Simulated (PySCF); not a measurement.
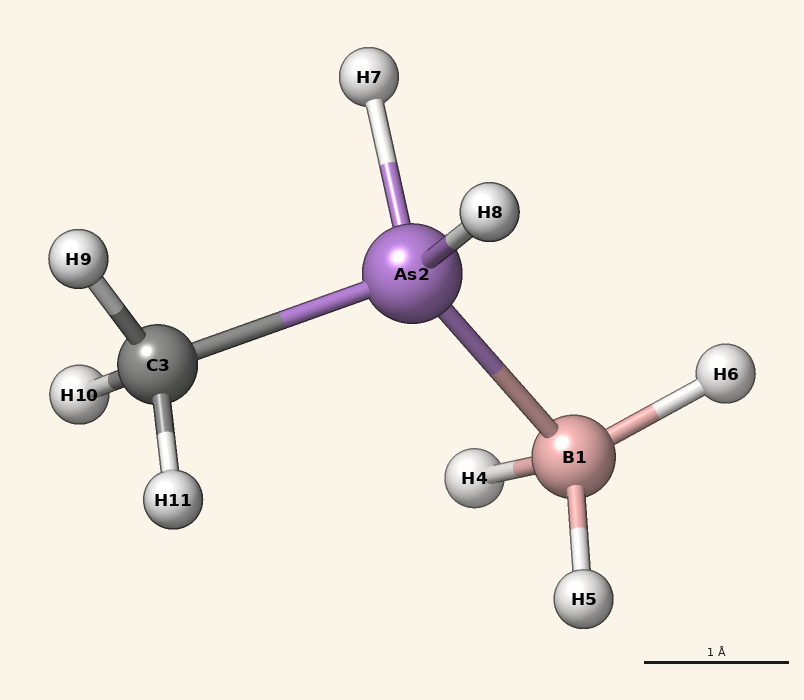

The atoms are numbered. The geometry was computed by an optimisation with PBE0-D3(BJ)/def2-SVP. No frequency run is at hand to confirm it as a minimum.

What are the angles As2–B1–H4, As2–B1–H6, B1–As2–C3, B1–As2–H7, C3–As2–H7, As2–C3–H9, As2–C3–H10?

| angle | degrees |
| --- | --- |
| As2–B1–H4 | 102.4 |
| As2–B1–H6 | 105.3 |
| B1–As2–C3 | 115.6 |
| B1–As2–H7 | 118.0 |
| C3–As2–H7 | 101.8 |
| As2–C3–H9 | 111.8 |
| As2–C3–H10 | 108.2 |

The PBE0-D3(BJ)/def2-SVP geometry optimisation behind this (11 atoms in its input) needed 16 s of wall time on one thread (processor not recorded).
